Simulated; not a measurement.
## Cu3Mo: single-point calculation

System: Cu3Mo (Pm-3m, 4 atoms in the cell).
Method: DFT, PBE-sol, plane waves, PAW.

The structure was made by a generator, so it may or may not be a known phase.

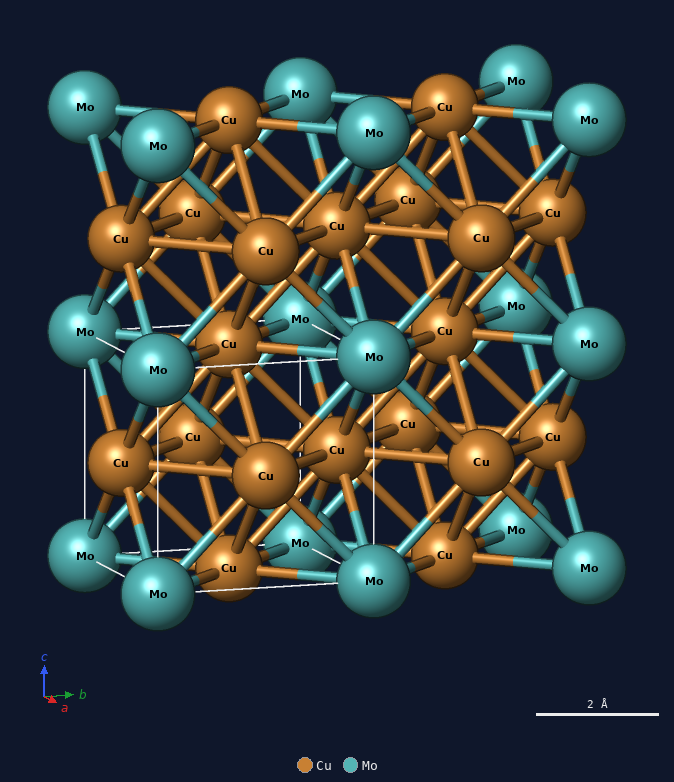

*The input geometry (ball-and-stick view of the cell of the calculation, repeated 1 × 2 × 2, seen slightly off an axis).*

Near neighbours in the crystal (not all of them lie inside the picture): Cu has 8 Cu at 2.66 Å and 4 Mo at 2.66 Å; Mo has 12 Cu at 2.66 Å.

The input:
```yaml
crystal:
  lattice:
    - [3.764037686, 0.0, 0.0]
    - [0.0, 3.764037686, 0.0]
    - [0.0, 0.0, 3.764037686]
  atoms:
    - { symbol: Cu, position: [0.0, 0.5, 0.5], spin: 0.19 }
    - { symbol: Cu, position: [0.5, 0.0, 0.5], spin: 0.19 }
    - { symbol: Cu, position: [0.5, 0.5, 0.0], spin: 0.19 }
    - { symbol: Mo, position: [0.0, 0.0, 0.0], spin: 1.01 }
basis:
  ecutwfc: 420
kpoints:
  mp_grid: { grid: [12, 12, 12] }
hamiltonian:
  xc: PBE-sol
scf:
  occupations: { method: gaussian, width: 0.1 }
  max_iter: 50
output:
  forces: true
  eigenvalues: true
  stress: true
magnetization:
  spin_polarized: true
```

Machine: 1 thread of Arm Neoverse N1, 24 GiB of memory available, shared host.

Run as:
```bash
dft run input.yaml --threads 1 --pin off --max-ram 2560MiB --backend cpu --events-out ev --progress --plain --runs-dir out
```

Output:
```
Error: YAML parse error: error: line 16 column 7: hamiltonian.xc: unknown variant `PBE-sol`, expected one of `lda`, `lda-pw`, `pw92`, `pbe`, `pbesol`, `rpbe`, `revpbe`, `blyp`, `pbe0`, `revpbe0`, `b3lyp`, `b3lyp5`, `hse06`, `wpbeh`, `hiss`, `lc_wpbe`, `cam_b3lyp`, `hf`, `r2scan`, `r2scanh`, `r2scan0`, `r2scan50`
  --> <input>:16:7
   |
14 |   mp_grid: { grid: [12, 12, 12] }
15 | hamiltonian:
16 |   xc: PBE-sol
   |       ^ hamiltonian.xc: unknown variant `PBE-sol`, expected one of `lda`, `lda-pw`, `pw92`, `pbe`, `pbesol`, `rpbe`, `revpbe`, `blyp`, `pbe0`, `revpbe0`, `b3lyp`, `b3lyp5`, `hse06`, `wpbeh`, `hiss`, `lc_wpbe`, `cam_b3lyp`, `hf`, `r2scan`, `r2scanh`, `r2scan0`, `r2scan50`
17 | scf:
18 |   occupations: { method: gaussian, width: 0.1 }
   |
```

What the run reported:

```csv
quantity,value
outcome,refused by the program
space group (tolerance 0.01 Å),Pm-3m (221)
```

Diagnosis:

This input holds a deliberate fault: an unknown functional (`hamiltonian.xc`). The program refused the input: “YAML parse error: error: line 16 column 7: hamiltonian.xc: unknown variant `PBE-sol`, expected one of `lda`, `lda-pw`, `pw92`, `pbe`, `pbesol`, `rpbe`, `revpbe`, `blyp`, `pbe0`, `revpbe0`, `b3lyp`, `b3lyp5`, `hse06`, `wpbeh`, `hiss`, `lc_wpbe`, `cam_b3lyp`, `hf`, `r2scan`, `r2scanh`, `r2scan0`, `r2scan50` …”

Run time: the run behind this (4 atoms in its input) lasted 0.03 s of wall time on one thread of Arm Neoverse N1. The machine was shared, and the program was a development build.
